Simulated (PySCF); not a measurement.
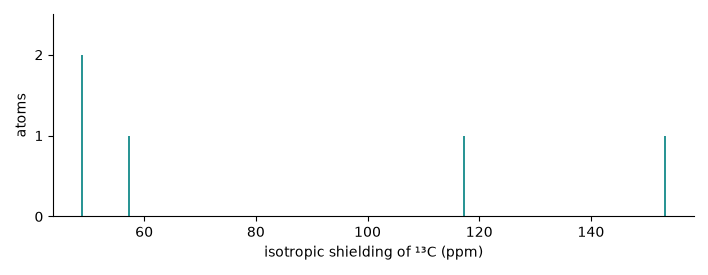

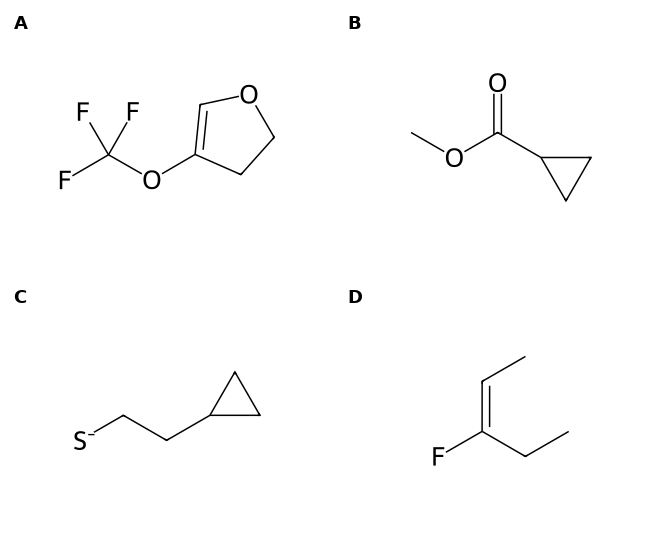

The sticks are computed shieldings of one of the molecules, for one fixed geometry (GFN2-xTB) with near-equal lines merged to their mean. Low shielding means a high chemical shift. Method: GIAO PBE0/pcSseg-1 NMR shielding, non-relativistic, gas phase (PySCF 2.14.0).

Question: Match the spectrum to a structure.

Answer: A, `FC(F)(F)OC1=COCC1`. Its 5 C atoms give lines at 48.9 (2 atoms), 57.2, 117.3, 153.2 ppm.

Run times: 4 timed runs behind this (PBE0/pcSseg-1 NMR shielding; inputs of 15 atoms) took 12 to 31 s of wall time each, on one thread (processor not recorded).
